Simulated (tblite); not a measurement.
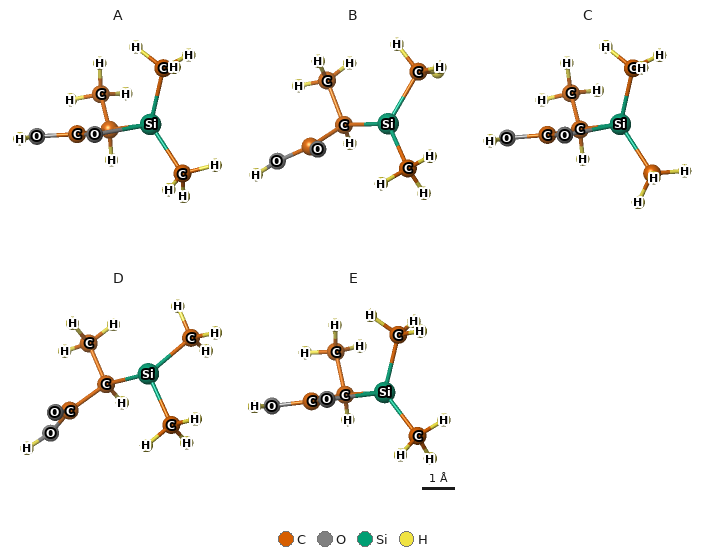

5 geometries from one relaxation of C₅H₁₁O₂Si (charge +1), in shuffled order. A ball-and-stick model, seen at a tilt.

Level of theory: GFN2-xTB geometry optimisation, gas phase in tblite 0.8.0. 

### Order the frames from highest to lowest energy.

D, B, E, A, C. They are steps 0, 57, 75, 147, 228, at +1.346 eV, +0.452 eV, +0.183 eV, +0.015 eV relative to the last. After 228 geometry steps the energy has fallen by 1.346 eV. The atom that moves furthest after the best rigid fit is an H atom (1.90 Å). By element the largest moves are H 1.90 Å, O 1.42 Å, C 1.25 Å, Si 0.53 Å. Among the contacts that change: O–Si 3.173 → 1.918 Å, C–Si 2.848 → 2.348 Å, C–O 1.356 → 1.274 Å, C–Si 1.898 → 1.949 Å. New bonds form: O–Si (3.17 → 1.92 Å). Among the angles between lasting bonds that change: C–C–Si 113.6° → 85.3°, C–C–O 127.5° → 110.4°, C–Si–C 110.9° → 126.0°. Among other motions, torsion angles change about C–C by about 30°.

The GFN2-xTB geometry optimisation behind this (19 atoms in its input) took 1.9 s of wall time on one thread of Arm Neoverse V1, with a peak memory of 0.18 GiB. The host was shared, so the time is rough.
